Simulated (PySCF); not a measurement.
Geometry relaxation of C4H12F4O2Ti (part 3 of 3)

C4H12F4O2Ti (cis-Ti(OMe2)2F4), SMILES C[O](C)->[Ti]([F])([F])([F])([F])<-[O](C)C; PBE0-D3(BJ)/def2-SVP geometry optimisation, gas phase (PySCF 2.14.0). It belongs to a series of runs on one base structure; here: cis, OMe2.

Geometry of the input (Å):
```
Ti -0.9545  -0.1022  -0.9959
O  -0.8764  -0.0888  1.1990
C  -2.0337  -0.7343  1.7762
C  -0.3650  1.0679  1.9463
H  -2.2057  -1.6203  1.1562
H  -2.8574  -0.0497  1.8181
H  -1.6894  -1.0471  2.8232
H  -1.2159  1.8296  1.9592
H  -0.2215  0.7795  3.0421
H  0.4064  1.4732  1.4973
F  -0.8525  -0.0525  -2.7019
O  1.2168  0.0604  -0.8268
C  1.7049  0.8203  -1.9422
C  1.9144  -1.0870  -0.5120
H  1.1493  1.6328  -2.0849
H  1.8265  0.2268  -2.8039
H  2.8094  1.1366  -1.6392
H  1.9517  -1.7768  -1.3599
H  2.9856  -0.8276  -0.2702
H  1.4150  -1.5541  0.3376
F  -2.7891  -0.0273  -0.8932
F  -0.7519  1.6124  -0.7575
F  -0.7096  -1.6822  -0.7892
```

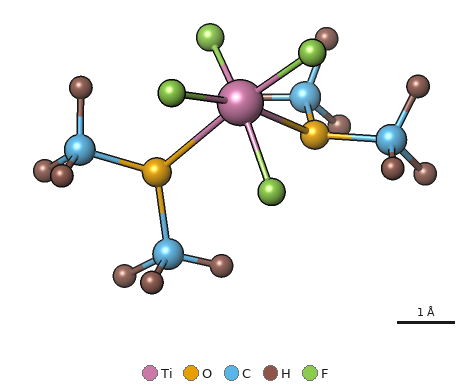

The input geometry (ball-and-stick view, seen at a tilt). Sticks mark near contacts.

## Key numbers

- outcome: converged
- total energy: −1557.644138 hartree
- dipole moment: 5.63 D
- point group: C2
- hardware: 2 CPU threads, shared host
- wall time: 10 min (CPU time 23 min)
- peak memory: 1.4 GiB

Hardware used: 2 threads of Intel Xeon Platinum 8259CL. The machine was shared with other jobs.
